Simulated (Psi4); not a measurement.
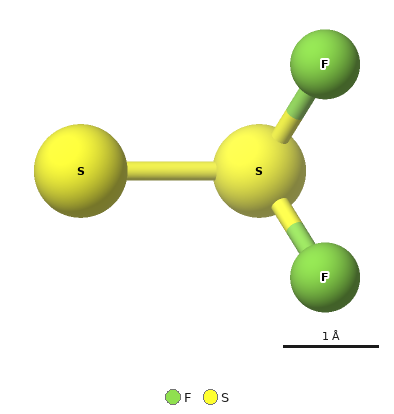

Fig. 1: The input geometry (ball-and-stick view, seen on its broad side). Bond lengths as drawn: F–S 1.53 Å and S–S 1.93 Å.

## Run report: S$_{2}$F$_{2}$, frequency calculation (part 1 of 3)

- system: S$_{2}$F$_{2}$ (Thio-thionyl fluoride), SMILES FS(F)=S
- method: HF-3c/MINIX, RHF (Psi4 1.11)

The geometry was optimised with HF-3c/MINIX.

Input file (f2s2.dat)
```
memory 1600 MB

molecule {
  0 1
  F
  S 1 1.533615
  F 2 1.533201 1 94.02041
  S 2 1.92674 3 109.19039 1 111.91102
  symmetry c1
}

set {
  t 298.15
  rotational_symmetry_number 1
  scf_type pk
}

result, w = frequency('hf-3c', return_wfn=True)
```

Hardware: 1 thread of Intel Xeon @ 2.50GHz (Skylake/Cascade Lake), 12 GiB of memory available, shared host.

Command:
```bash
psi4 -i f2s2.dat -o f2s2.out -n 1
```

Output
```
Psi4 1.11 release

gradient() will perform analytic gradient computation.

   => Loading Basis Set <=

    Name: MINIX
    Role: ORBITAL
    Keyword: BASIS

   => HF3C: Empirical Dispersion <=

        s6 =       1.000000
        s8 =       0.877700
        a1 =       0.417100
        a2 =       2.914900

         ---------------------------------------------------------
                                   SCF
                              RHF Reference
                        1 Threads,   1525 MiB Core
         ---------------------------------------------------------

  ==> Geometry <==

    Molecular point group: c1
    Full point group: C1

    Geometry (in Angstrom), charge = 0, multiplicity = 1:

       Center              X                  Y                   Z               Mass
    ------------   -----------------  -----------------  -----------------  -----------------
         F            0.529484724101     0.071956619755    -1.466352795754    18.998403162730
         S            0.529484724101     0.071956619755     0.067262204246    31.972071174400
         F            0.529484724101    -1.457471384470     0.174757721800    18.998403162730
         S           -1.158744192597     0.751342188269     0.700227765488    31.972071174400

  Running in c1 symmetry.

  Rotational constants: A =      0.29252  B =      0.12902  C =      0.09996 [cm^-1]
  Rotational constants: A =   8769.61778  B =   3867.83793  C =   2996.77532 [MHz]
  Nuclear repulsion =  242.670226143623211

  Charge       = 0
  Multiplicity = 1
  Electrons    = 50
  Nalpha       = 25
  Nbeta        = 25

  ==> Algorithm <==

  SCF Algorithm Type is PK.
  DIIS enabled.
  MOM disabled.
  Fractional occupation disabled.
  Guess Type is SAD.
  Energy threshold   = 1.00e-08
  Density threshold  = 1.00e-08
  Integral threshold = 1.00e-12

  ==> Primary Basis <==

  Basis Set: MINIX
    Blend: MINIX
    Number of shells: 18
    Number of basis functions: 38
    Number of Cartesian functions: 40
    Spherical Harmonics?: true
    Max angular momentum: 2

  ==> Integral Setup <==

  Using in-core PK algorithm.
   Calculation information:
      Number of atoms:                   4
      Number of AO shells:              18
      Number of primitives:             50
      Number of atomic orbitals:        40
      Number of basis functions:        38

      Integral cutoff                 1.00e-12
      Number of threads:                 1

  Performing in-core PK
  Using 549822 doubles for integral storage.
  We computed 12409 shell quartets total.
  Whereas there are 14706 unique shell quartets.

  ==> DiskJK: Disk-Based J/K Matrices <==

    J tasked:                  Yes
    K tasked:                  Yes
    wK tasked:                  No
    Memory [MiB]:             1144
    Schwarz Cutoff:          1E-12

  Minimum eigenvalue in the overlap matrix is 2.2051651553E-01.
  Reciprocal condition number of the overlap matrix is 1.1527776177E-01.
    Using symmetric orthogonalization.

  ==> Pre-Iterations <==

  SCF Guess: Superposition of Atomic Densities via on-the-fly atomic UHF (no occupation information).

   -------------------------
    Irrep   Nso     Nmo
   -------------------------
     A         38      38
   -------------------------
    Total      38      38
   -------------------------

  ==> Iterations <==

                        Total Energy        Delta E     RMS |[F,P]|

   @RHF iter SAD:  -988.55825918156506   -9.88558e+02   0.00000e+00
   @RHF iter   1:  -988.61119469845914   -5.29355e-02   1.17174e-02 ADIIS/DIIS
   @RHF iter   2:  -988.71699206465223   -1.05797e-01   5.32273e-03 ADIIS/DIIS
   @RHF iter   3:  -988.74763716305063   -3.06451e-02   8.49819e-04 ADIIS/DIIS
   @RHF iter   4:  -988.74881927583363   -1.18211e-03   2.18923e-04 ADIIS/DIIS
   @RHF iter   5:  -988.74899006964517   -1.70794e-04   7.47917e-05 DIIS
   @RHF iter   6:  -988.74901291065532   -2.28410e-05   1.50813e-05 DIIS
   @RHF iter   7:  -988.74901375743059   -8.46775e-07   4.67007e-06 DIIS
   @RHF iter   8:  -988.74901384360601   -8.61754e-08   1.44626e-06 DIIS
   @RHF iter   9:  -988.74901385220733   -8.60132e-09   4.24217e-07 DIIS
   @RHF iter  10:  -988.74901385294402   -7.36691e-10   8.79101e-08 DIIS
   @RHF iter  11:  -988.74901385297221   -2.81943e-11   2.27784e-08 DIIS
   @RHF iter  12:  -988.74901385297346   -1.25056e-12   3.47939e-09 DIIS
  Energy and wave function converged.

  ==> Post-Iterations <==

    Orbital Energies [Eh]
    ---------------------

    Doubly Occupied:

       1A    -91.699284     2A    -91.258913     3A    -26.107709
       4A    -26.107427     5A     -9.254353     6A     -8.887676
       7A     -6.907194     8A     -6.906172     9A     -6.901325
      10A     -6.536544    11A     -6.531710    12A     -6.530936
      13A     -1.732572    14A     -1.663674    15A     -1.112761
      16A     -0.902504    17A     -0.788374    18A     -0.784815
      19A     -0.747208    20A     -0.701053    21A     -0.655534
      22A     -0.622145    23A     -0.481166    24A     -0.390932
      25A     -0.370551

    Virtual:

      26A      0.108966    27A      0.199916    28A      0.208678
      29A      0.669729    30A      0.682578    31A      0.758467
      32A      0.814895    33A      0.923796    34A      0.949059
      35A      1.072205    36A      1.111715    37A      1.194837
      38A      1.354749

    Final Occupation by Irrep:
              A
    DOCC [    25 ]
    NA   [    25 ]
    NB   [    25 ]

  @RHF Final Energy:  -988.74901385297346

   => Energetics <=

    Nuclear Repulsion Energy =            242.6702261436232106
    One-Electron Energy =               -1853.5213921174054121
    Two-Electron Energy =                 622.1781655972770295
    Total Energy =                       -988.7490138529734622

Computation Completed

Properties will be evaluated at   0.000000,   0.000000,   0.000000 [a0]

Properties computed using the SCF density matrix

 Multipole Moments:

 ------------------------------------------------------------------------------------
     Multipole            Electronic (a.u.)      Nuclear  (a.u.)        Total (a.u.)
 ------------------------------------------------------------------------------------

 L = 1.  Multiply by 2.5417464519 to convert [e a0] to [Debye]
 Dipole X            :          1.6695059           -1.0155888            0.6539171
 Dipole Y            :         -1.3382687            1.3287572           -0.0095115
 Dipole Z            :         -1.2467767            1.2386850           -0.0080917
 Magnitude           :                                                    0.6540363

 ------------------------------------------------------------------------------------

	total time  =          2 seconds =       0.03 minutes

         ------------------------------------------------------------
                                   SCF GRAD
         ------------------------------------------------------------

  ==> Geometry <==

    Molecular point group: c1
    Full point group: C1

    Geometry (in Angstrom), charge = 0, multiplicity = 1:

       Center              X                  Y                   Z               Mass
    ------------   -----------------  -----------------  -----------------  -----------------
         F            0.529484724101     0.071956619755    -1.466352795754    18.998403162730
         S            0.529484724101     0.071956619755     0.067262204246    31.972071174400
         F            0.529484724101    -1.457471384470     0.174757721800    18.998403162730
         S           -1.158744192597     0.751342188269     0.700227765488    31.972071174400

  Nuclear repulsion =  242.670226143623211

  ==> Basis Set <==

  Basis Set: MINIX
    Blend: MINIX
    Number of shells: 18
    Number of basis functions: 38
    Number of Cartesian functions: 40
    Spherical Harmonics?: true
    Max angular momentum: 2

  ==> DirectJKGrad: Integral-Direct SCF Gradients <==

    Gradient:                    1
    J tasked:                  Yes
    K tasked:                  Yes
    wK tasked:                  No
    Integrals threads:           1
    Schwarz Cutoff:          1E-12

  -Total Gradient:
     Atom            X                  Y                   Z
    ------   -----------------  -----------------  -----------------
       1       -0.000019474226     0.000048636263    -0.000121336630
       2        0.000153619322    -0.000253296794     0.000058421763
       3       -0.000006158825     0.000158744582     0.000032236740
       4       -0.000127986271     0.000045915957     0.000030678126

	total time  =          1 seconds =       0.02 minutes

  Based on options and gradient (rms=1.13E-04), recommend projecting translations and projecting rotations.
hessian() will perform analytic frequency computation.

   => Loading Basis Set <=

    Name: MINIX
    Role: ORBITAL
    Keyword: BASIS

   => HF3C: Empirical Dispersion <=

        s6 =       1.000000
        s8 =       0.877700
        a1 =       0.417100
        a2 =       2.914900

         ---------------------------------------------------------
                                   SCF
                              RHF Reference
                        1 Threads,   1525 MiB Core
         ---------------------------------------------------------

  ==> Geometry <==

    Molecular point group: c1
    Full point group: C1

    Geometry (in Angstrom), charge = 0, multiplicity = 1:

       Center              X                  Y                   Z               Mass
    ------------   -----------------  -----------------  -----------------  -----------------
         F            0.529484724101     0.071956619755    -1.466352795754    18.998403162730
         S            0.529484724101     0.071956619755     0.067262204246    31.972071174400
         F            0.529484724101    -1.457471384470     0.174757721800    18.998403162730
         S           -1.158744192597     0.751342188269     0.700227765488    31.972071174400

  Running in c1 symmetry.

  Rotational constants: A =      0.29252  B =      0.12902  C =      0.09996 [cm^-1]
  Rotational constants: A =   8769.61778  B =   3867.83793  C =   2996.77532 [MHz]
  Nuclear repulsion =  242.670226143623211

  Charge       = 0
  Multiplicity = 1
  Electrons    = 50
  Nalpha       = 25
  Nbeta        = 25

  ==> Algorithm <==

  SCF Algorithm Type is PK.
  DIIS enabled.
  MOM disabled.
  Fractional occupation disabled.
  Guess Type is SAD.
  Energy threshold   = 1.00e-08
  Density threshold  = 1.00e-08
  Integral threshold = 1.00e-12

  ==> Primary Basis <==

  Basis Set: MINIX
    Blend: MINIX
    Number of shells: 18
    Number of basis functions: 38
    Number of Cartesian functions: 40
    Spherical Harmonics?: true
    Max angular momentum: 2

  ==> Integral Setup <==

  Using in-core PK algorithm.
   Calculation information:
      Number of atoms:                   4
      Number of AO shells:              18
      Number of primitives:             50
      Number of atomic orbitals:        40
      Number of basis functions:        38

      Integral cutoff                 1.00e-12
      Number of threads:                 1

  Performing in-core PK
  Using 549822 doubles for integral storage.
  We computed 12409 shell quartets total.
  Whereas there are 14706 unique shell quartets.

  ==> DiskJK: Disk-Based J/K Matrices <==

    J tasked:                  Yes
    K tasked:                  Yes
    wK tasked:                  No
    Memory [MiB]:             1144
    Schwarz Cutoff:          1E-12

  Minimum eigenvalue in the overlap matrix is 2.2051651553E-01.
  Reciprocal condition number of the overlap matrix is 1.1527776177E-01.
    Using symmetric orthogonalization.

  ==> Pre-Iterations <==

  SCF Guess: Superposition of Atomic Densities via on-the-fly atomic UHF (no occupation information).

   -------------------------
    Irrep   Nso     Nmo
   -------------------------
     A         38      38
   -------------------------
    Total      38      38
   -------------------------

  ==> Iterations <==

                        Total Energy        Delta E     RMS |[F,P]|

   @RHF iter SAD:  -988.55825918156370   -9.88558e+02   0.00000e+00
   @RHF iter   1:  -988.61119469846005   -5.29355e-02   1.17174e-02 ADIIS/DIIS
   @RHF iter   2:  -988.71699206465348   -1.05797e-01   5.32273e-03 ADIIS/DIIS
   @RHF iter   3:  -988.74763716305051   -3.06451e-02   8.49819e-04 ADIIS/DIIS
   @RHF iter   4:  -988.74881927583408   -1.18211e-03   2.18923e-04 ADIIS/DIIS
   @RHF iter   5:  -988.74899006964506   -1.70794e-04   7.47917e-05 DIIS
   @RHF iter   6:  -988.74901291065567   -2.28410e-05   1.50813e-05 DIIS
   @RHF iter   7:  -988.74901375743059   -8.46775e-07   4.67007e-06 DIIS
   @RHF iter   8:  -988.74901384360635   -8.61758e-08   1.44626e-06 DIIS
   @RHF iter   9:  -988.74901385220676   -8.60041e-09   4.24217e-07 DIIS
   @RHF iter  10:  -988.74901385294436   -7.37600e-10   8.79101e-08 DIIS
   @RHF iter  11:  -988.74901385297255   -2.81943e-11   2.27784e-08 DIIS
   @RHF iter  12:  -988.74901385297414   -1.59162e-12   3.47939e-09 DIIS
  Energy and wave function converged.

  ==> Post-Iterations <==

    Orbital Energies [Eh]
    ---------------------

    Doubly Occupied:

       1A    -91.699284     2A    -91.258913     3A    -26.107709
       4A    -26.107427     5A     -9.254353     6A     -8.887676
       7A     -6.907194     8A     -6.906172     9A     -6.901325
      10A     -6.536544    11A     -6.531710    12A     -6.530936
      13A     -1.732572    14A     -1.663674    15A     -1.112761
      16A     -0.902504    17A     -0.788374    18A     -0.784815
      19A     -0.747208    20A     -0.701053    21A     -0.655534
      22A     -0.622145    23A     -0.481166    24A     -0.390932
      25A     -0.370551

    Virtual:

      26A      0.108966    27A      0.199916    28A      0.208678
      29A      0.669729    30A      0.682578    31A      0.758467
      32A      0.814895    33A      0.923796    34A      0.949059
      35A      1.072205    36A      1.111715    37A      1.194837
      38A      1.354749

    Final Occupation by Irrep:
              A
    DOCC [    25 ]
    NA   [    25 ]
    NB   [    25 ]

  @RHF Final Energy:  -988.74901385297414

   => Energetics <=

    Nuclear Repulsion Energy =            242.6702261436232106
    One-Electron Energy =               -1853.5213921174063216
    Two-Electron Energy =                 622.1781655972772569
    Total Energy =                       -988.7490138529741444

Computation Completed

Properties will be evaluated at   0.000000,   0.000000,   0.000000 [a0]

Properties computed using the SCF density matrix

 Multipole Moments:

 ------------------------------------------------------------------------------------
     Multipole            Electronic (a.u.)      Nuclear  (a.u.)        Total (a.u.)
 ------------------------------------------------------------------------------------

 L = 1.  Multiply by 2.5417464519 to convert [e a0] to [Debye]
 Dipole X            :          1.6695059           -1.0155888            0.6539171
 Dipole Y            :         -1.3382687            1.3287572           -0.0095115
 Dipole Z            :         -1.2467767            1.2386850           -0.0080917
 Magnitude           :                                                    0.6540363

 ------------------------------------------------------------------------------------

	total time  =          0 seconds =       0.00 minutes

   Analytical Dispersion Hessians are not supported by any engine.
       Computing the Hessian through finite difference of gradients.

         ----------------------------------------------------------
                                   FINDIF
         ----------------------------------------------------------

         ------------------------------------------------------------
                                   SCF HESS
         ------------------------------------------------------------

  ==> Geometry <==

    Molecular point group: c1
    Full point group: C1

    Geometry (in Angstrom), charge = 0, multiplicity = 1:

       Center              X                  Y                   Z               Mass
    ------------   -----------------  -----------------  -----------------  -----------------
         F            0.529484724101     0.071956619755    -1.466352795754    18.998403162730
         S            0.529484724101     0.071956619755     0.067262204246    31.972071174400
         F            0.529484724101    -1.457471384470     0.174757721800    18.998403162730
         S           -1.158744192597     0.751342188269     0.700227765488    31.972071174400

  Nuclear repulsion =  242.670226143623211

  ==> Basis Set <==

  Basis Set: MINIX
    Blend: MINIX
    Number of shells: 18
    Number of basis functions: 38
    Number of Cartesian functions: 40
    Spherical Harmonics?: true
    Max angular momentum: 2

  ==> DirectJKGrad: Integral-Direct SCF Gradients <==

    Gradient:                    2
    J tasked:                  Yes
    K tasked:                  Yes
    wK tasked:                  No
    Integrals threads:           1
    Schwarz Cutoff:          1E-12

  ## JHess (Symmetry 0) ##
  Irrep: 1 Size: 12 x 12

                 1                   2                   3                   4                   5
```

Run time: the Psi4 run behind this (4 atoms in its input) took 7.8 s of wall time on one thread of Intel Xeon Platinum 8259CL (Skylake/Cascade Lake). The machine was shared with other jobs.
